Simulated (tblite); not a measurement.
**Run report: CH$_{6}$OSi, geometry relaxation**

System: CH$_{6}$OSi.
Method: GFN2-xTB geometry optimisation, gas phase (tblite 0.8.0).

It belongs to a series of runs on one base structure; here: H on Si replaced by CH3.

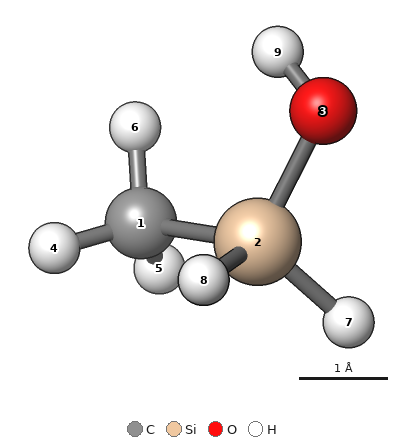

Figure 1. The structure as given in the input (ball-and-stick view, seen at a tilt; atoms are numbered from 1 in the order of the input).

Results in brief

| quantity | value |
| --- | --- |
| outcome | converged |
| total energy | −300.3385 eV |
| hardware | 1 CPU thread, shared host |
| peak memory | 0.18 GiB |

Input file
```
{"job": {"kind": "relax", "xc": "GFN2-xTB", "basis": "xTB"}, "charge": 0, "multiplicity": 1}
C     -1.097400    -0.040500    -0.045500
Si     0.704100    -0.467200    -0.044000
O      1.647800     0.959200     0.015400
H     -1.615600    -0.469100     0.842200
H     -1.605800    -0.316500    -0.984200
H     -1.170900     1.074000     0.066000
H      1.127600    -1.213300    -1.217700
H      1.010700    -1.222200     1.199300
H      1.013100     1.701700     0.143400
```

The first line tells a small driver script what to run in tblite; the rest is the geometry in Å.

Command:
```bash
OMP_NUM_THREADS=1 python <driver script> task.json out
```

Log
```
step      E/eV     max force
  0    -300.02216    2.309
  1    -300.18025    1.120
  2    -300.21660    0.496
  3    -300.23213    0.512
  4    -300.24791    0.266
  5    -300.25157    0.243
  6    -300.25710    0.214
  7    -300.26046    0.206
  8    -300.26373    0.189
  9    -300.26673    0.191
 10    -300.27040    0.179
 11    -300.27393    0.173
 12    -300.27624    0.116
 13    -300.27729    0.080
 14    -300.27798    0.086
 15    -300.27890    0.118
 16    -300.28013    0.130
 17    -300.28133    0.100
 18    -300.28221    0.097
 19    -300.28294    0.095
 20    -300.28383    0.132
 21    -300.28489    0.132
 22    -300.28566    0.074
 23    -300.28598    0.055
 24    -300.28617    0.052
 25    -300.28649    0.076
 26    -300.28715    0.129
 27    -300.28825    0.174
 28    -300.28948    0.180
 29    -300.29122    0.105
 30    -300.29232    0.219
 31    -300.29377    0.218
 32    -300.29598    0.213
 33    -300.29614    0.644
 34    -300.30036    0.119
 35    -300.30144    0.065
 36    -300.30212    0.137
 37    -300.30242    0.065
 38    -300.30285    0.037
 39    -300.30313    0.051
 40    -300.30359    0.044
 41    -300.30381    0.038
 42    -300.30397    0.029
 43    -300.30407    0.036
 44    -300.30417    0.043
 45    -300.30424    0.018
 46    -300.30428    0.016
 47    -300.30431    0.025
 48    -300.30435    0.034
 49    -300.30443    0.044
 50    -300.30452    0.039
 51    -300.30459    0.031
 52    -300.30462    0.022
 53    -300.30465    0.016
 54    -300.30470    0.023
 55    -300.30483    0.046
 56    -300.30508    0.075
 57    -300.30546    0.102
 58    -300.30582    0.090
 59    -300.30607    0.056
 60    -300.30630    0.052
 61    -300.30703    0.090
 62    -300.30809    0.223
 63    -300.31061    0.274
 64    -300.31484    0.287
 65    -300.31093    0.625
 66    -300.32048    0.210
 67    -300.32541    0.118
 68    -300.32747    0.108
 69    -300.32851    0.190
 70    -300.32941    0.139
 71    -300.33100    0.069
 72    -300.33341    0.189
 73    -300.33331    0.294
 74    -300.33547    0.174
 75    -300.33637    0.145
 76    -300.33691    0.062
 77    -300.33720    0.073
 78    -300.33761    0.059
 79    -300.33792    0.055
 80    -300.33805    0.081
 81    -300.33817    0.058
 82    -300.33827    0.031
 83    -300.33836    0.027
 84    -300.33846    0.017
 85    -300.33851    0.011
 86    -300.33852    0.004
```

Trajectory as extended XYZ (Å, eV, eV/Å), 12 of the 87 frames kept, from step=0 to step=86
```
9
Properties=species:S:1:pos:R:3:forces:R:3 step=0 energy=-300.02216
C    -1.0974   -0.0405   -0.0455   -1.2110   1.0700   0.3540
Si    0.7041   -0.4672   -0.0440    2.2080   0.3720   0.5620
O     1.6478    0.9592    0.0154   -2.2010  -0.5090   0.0530
H    -1.6156   -0.4691    0.8422    0.1960   0.2150  -0.9360
H    -1.6058   -0.3165   -0.9842    0.0870   0.0850   0.7050
H    -1.1709    1.0740    0.0660   -0.2920  -0.8740  -0.1740
H     1.1276   -1.2133   -1.2177    0.0420   0.0370  -0.1130
H     1.0107   -1.2222    1.1993   -0.0040   0.1900  -0.3050
H     1.0131    1.7017    0.1434    1.1750  -0.5860  -0.1450
9
Properties=species:S:1:pos:R:3:forces:R:3 step=8 energy=-300.26373
C    -1.1105   -0.0073   -0.0331    0.0000  -0.0880  -0.0090
Si    0.7320   -0.4862   -0.0190    0.0500   0.0850   0.0780
O     1.5708    0.9169    0.0037    0.0320  -0.0550  -0.0210
H    -1.6391   -0.4730    0.7907   -0.0740   0.0190   0.0360
H    -1.6086   -0.3214   -0.9432   -0.0190  -0.0010  -0.0490
H    -1.2365    1.0709    0.0543   -0.0540  -0.0660   0.0090
H     1.1491   -1.2001   -1.2311   -0.0390   0.0770   0.1280
H     1.0502   -1.2339    1.2108   -0.0080   0.0790  -0.1710
H     1.1062    1.7400    0.1416    0.1130  -0.0500  -0.0010
9
Properties=species:S:1:pos:R:3:forces:R:3 step=16 energy=-300.28013
C    -1.1355   -0.0222   -0.0286   -0.0260  -0.0050  -0.0120
Si    0.7155   -0.4595   -0.0075    0.1150  -0.0180   0.0580
O     1.6065    0.9079   -0.0147   -0.0490  -0.0170  -0.0120
H    -1.6840   -0.4876    0.7820    0.0260  -0.0510   0.0730
H    -1.6134   -0.3426   -0.9470   -0.0020  -0.0240  -0.0850
H    -1.2891    1.0499    0.0540   -0.0240   0.0650   0.0080
H     1.1393   -1.1732   -1.2079   -0.0350  -0.0070  -0.0380
H     1.0690   -1.2237    1.1947   -0.0540   0.0630  -0.0160
H     1.2054    1.7569    0.1498    0.0500  -0.0050   0.0230
9
Properties=species:S:1:pos:R:3:forces:R:3 step=23 energy=-300.28598
C    -1.1455   -0.0318   -0.0316   -0.0070   0.0120  -0.0040
Si    0.7126   -0.4432   -0.0089   -0.0040   0.0190   0.0040
O     1.6258    0.9057   -0.0382    0.0100  -0.0010  -0.0540
H    -1.6748   -0.5186    0.7818    0.0020  -0.0090  -0.0230
H    -1.6058   -0.3629   -0.9575   -0.0270   0.0060   0.0160
H    -1.3307    1.0363    0.0562    0.0030   0.0040   0.0010
H     1.1028   -1.1637   -1.2172    0.0270  -0.0090   0.0120
H     1.0415   -1.1849    1.2100    0.0090  -0.0030   0.0120
H     1.2876    1.7690    0.1801   -0.0130  -0.0200   0.0350
9
Properties=species:S:1:pos:R:3:forces:R:3 step=31 energy=-300.29377
C    -1.1588   -0.0342   -0.0394   -0.0370   0.0030   0.0250
Si    0.7089   -0.4301   -0.0124   -0.1810   0.0980  -0.0730
O     1.6175    0.9139   -0.1399    0.0120   0.0040  -0.0430
H    -1.6665   -0.5510    0.7722   -0.0290   0.0540  -0.0670
H    -1.6270   -0.3614   -0.9664    0.0700   0.0170   0.0820
H    -1.3754    1.0307    0.0644    0.0890  -0.1280   0.0140
H     1.1155   -1.1660   -1.1966    0.0500  -0.0860  -0.0650
H     1.0300   -1.1349    1.2287    0.0240  -0.0040   0.0640
H     1.3693    1.7389    0.2643    0.0020   0.0430   0.0630
9
Properties=species:S:1:pos:R:3:forces:R:3 step=39 energy=-300.30313
C    -1.1725   -0.0453   -0.0376   -0.0030  -0.0040  -0.0130
Si    0.6944   -0.4183   -0.0341    0.0110   0.0090   0.0300
O     1.5780    0.9388   -0.2135   -0.0070  -0.0460  -0.0220
H    -1.6900   -0.5661    0.7628    0.0060  -0.0140  -0.0220
H    -1.6303   -0.3579   -0.9710   -0.0280   0.0110  -0.0050
H    -1.3776    1.0164    0.0813    0.0170  -0.0060  -0.0070
H     1.1398   -1.1916   -1.1854   -0.0280   0.0130  -0.0030
H     1.0281   -1.0742    1.2350    0.0300   0.0060   0.0220
H     1.4438    1.7042    0.3372    0.0020   0.0310   0.0200
9
Properties=species:S:1:pos:R:3:forces:R:3 step=47 energy=-300.30431
C    -1.1775   -0.0526   -0.0419   -0.0030   0.0090   0.0020
Si    0.6918   -0.4146   -0.0289   -0.0050   0.0040   0.0030
O     1.5708    0.9430   -0.2251    0.0030  -0.0230  -0.0100
H    -1.6972   -0.5793    0.7527    0.0020  -0.0110  -0.0090
H    -1.6372   -0.3552   -0.9781    0.0140   0.0000  -0.0030
H    -1.3804    1.0083    0.0840   -0.0050   0.0100   0.0100
H     1.1251   -1.1888   -1.1837   -0.0040  -0.0040   0.0050
H     1.0404   -1.0525    1.2466    0.0070   0.0060  -0.0050
H     1.4777    1.6977    0.3490   -0.0080   0.0090   0.0050
9
Properties=species:S:1:pos:R:3:forces:R:3 step=55 energy=-300.30483
C    -1.1772   -0.0495   -0.0409   -0.0040  -0.0020   0.0010
Si    0.6921   -0.4131   -0.0243   -0.0120  -0.0150   0.0020
O     1.5753    0.9397   -0.2292   -0.0070   0.0390   0.0240
H    -1.7000   -0.5924    0.7405   -0.0020  -0.0080  -0.0060
H    -1.6260   -0.3417   -0.9859    0.0010   0.0050  -0.0010
H    -1.3902    1.0080    0.0986    0.0200  -0.0040   0.0140
H     1.1133   -1.1963   -1.1777    0.0060  -0.0050   0.0050
H     1.0510   -1.0457    1.2514   -0.0130   0.0090  -0.0090
H     1.4752    1.6970    0.3423    0.0090  -0.0200  -0.0310
9
Properties=species:S:1:pos:R:3:forces:R:3 step=63 energy=-300.31061
C    -1.1729   -0.0492   -0.0338    0.0690  -0.0310   0.0230
Si    0.6861   -0.4234   -0.0043    0.0930   0.1210  -0.0200
O     1.5397    0.9353   -0.3000    0.0470  -0.2260  -0.1470
H    -1.7391   -0.7319    0.5873   -0.0370  -0.0360   0.0560
H    -1.5560   -0.1430   -1.0425   -0.1020   0.0770  -0.0870
H    -1.3712    0.9621    0.3105   -0.0850   0.0010  -0.0040
H     1.0892   -1.2976   -1.0944    0.0350   0.0090  -0.0430
H     1.0754   -0.9505    1.3004    0.0030  -0.0650   0.1350
H     1.4625    1.7041    0.2515   -0.0230   0.1490   0.0870
9
Properties=species:S:1:pos:R:3:forces:R:3 step=70 energy=-300.32941
C    -1.1746   -0.0515   -0.0255   -0.0820   0.0230  -0.0450
Si    0.6892   -0.4143    0.0271    0.0160  -0.0200   0.0060
O     1.5756    0.8968   -0.3585   -0.0030  -0.0350   0.0200
H    -1.7467   -0.8576    0.4285    0.0390   0.0620  -0.0560
H    -1.5261    0.0604   -1.0521    0.0290   0.0100   0.1360
H    -1.4257    0.8660    0.5080    0.0110  -0.0830  -0.0450
H     1.1114   -1.3266   -1.0268   -0.0150  -0.0260   0.0190
H     1.0248   -0.8950    1.3759    0.0180   0.0450  -0.0500
H     1.4857    1.7278    0.0981   -0.0120   0.0250   0.0140
9
Properties=species:S:1:pos:R:3:forces:R:3 step=78 energy=-300.33761
C    -1.1675   -0.0470   -0.0212   -0.0110   0.0020   0.0220
Si    0.6930   -0.4259    0.0450    0.0100   0.0270   0.0130
O     1.5831    0.8673   -0.3922   -0.0350   0.0470   0.0080
H    -1.7591   -0.9159    0.2522    0.0280   0.0230  -0.0200
H    -1.4759    0.2593   -1.0174    0.0030  -0.0110  -0.0030
H    -1.4390    0.7555    0.6624    0.0020  -0.0170  -0.0020
H     1.1012   -1.4035   -0.9547   -0.0070   0.0000   0.0140
H     1.0450   -0.8150    1.4158   -0.0110  -0.0230  -0.0060
H     1.4327    1.7310   -0.0151    0.0210  -0.0490  -0.0260
9
Properties=species:S:1:pos:R:3:forces:R:3 step=86 energy=-300.33852
C    -1.1701   -0.0469   -0.0194    0.0010  -0.0020   0.0010
Si    0.6909   -0.4179    0.0529    0.0010  -0.0010  -0.0020
O     1.5786    0.8648   -0.4153    0.0000   0.0010  -0.0020
H    -1.7538   -0.9339    0.2042   -0.0020   0.0020  -0.0020
H    -1.4674    0.2996   -1.0058    0.0010  -0.0020  -0.0030
H    -1.4602    0.7191    0.6963    0.0010   0.0010   0.0040
H     1.0961   -1.4144   -0.9290   -0.0010   0.0030   0.0010
H     1.0410   -0.7953    1.4270    0.0000  -0.0010   0.0030
H     1.4586    1.7309   -0.0361   -0.0010   0.0000   0.0000
```

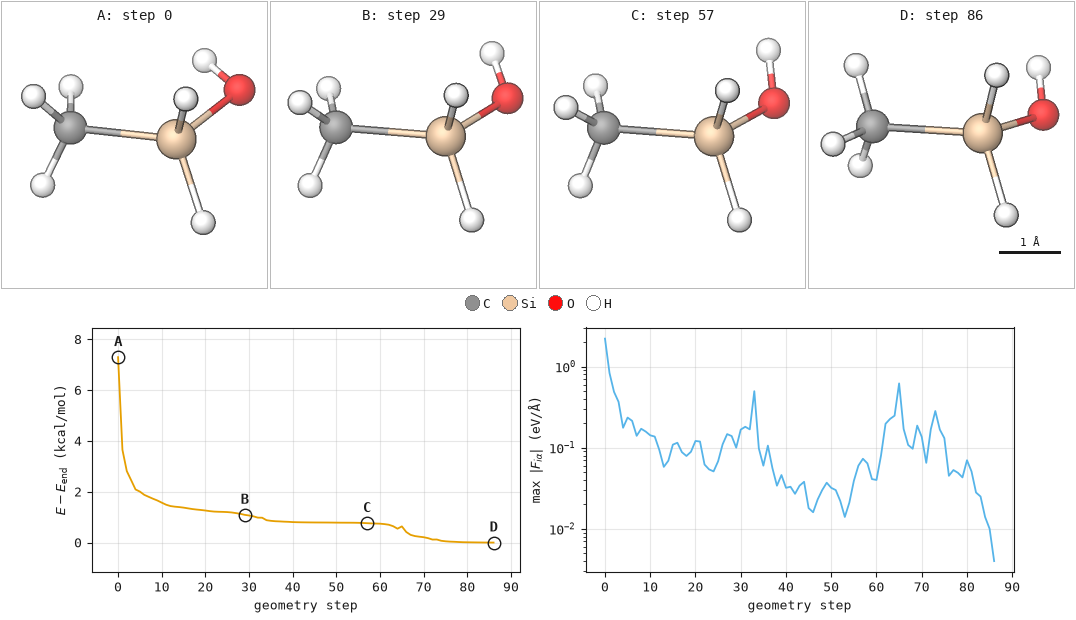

Figure 2. Frames of the relaxation (ball-and-stick view, seen at an oblique angle) above the curves, on which the letters mark them (steps are counted from 0).

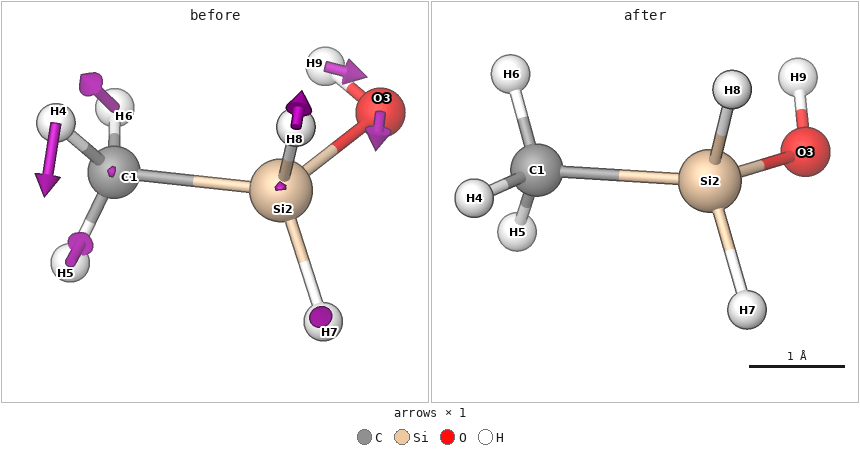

Figure 3. Before (left) and after (right) the relaxation, at one scale (ball-and-stick view, seen at an oblique angle). The pink arrows give the displacements, at true length. The largest moves after the best rigid fit, 0.80 Å, are those of H4 and H6. Largest moves by element: H 0.80 Å, O 0.45 Å, Si 0.10 Å, C 0.08 Å. Among the contacts that change: Si2–O3 1.711 → 1.629 Å, C1–Si2 1.851 → 1.899 Å, C1–H6 1.122 → 1.088 Å, O3–H9 0.985 → 0.953 Å. Among the angles that change: Si2–O3–H9 106.1° → 122.2°, O3–Si2–H7 107.2° → 101.2°, Si2–C1–H6 107.0° → 112.0°. Over 86 geometry steps the energy falls by 7.30 kcal/mol. Largest force component: 2.2 eV/Å at the start, 0.004 eV/Å at the end. (Atoms are counted from 1 in the order of the input.)

Timing: the GFN2-xTB geometry optimisation behind this (9 atoms in its input) took 0.45 s on one thread of Arm Neoverse N1. The machine was shared with other jobs, which can slow a run.
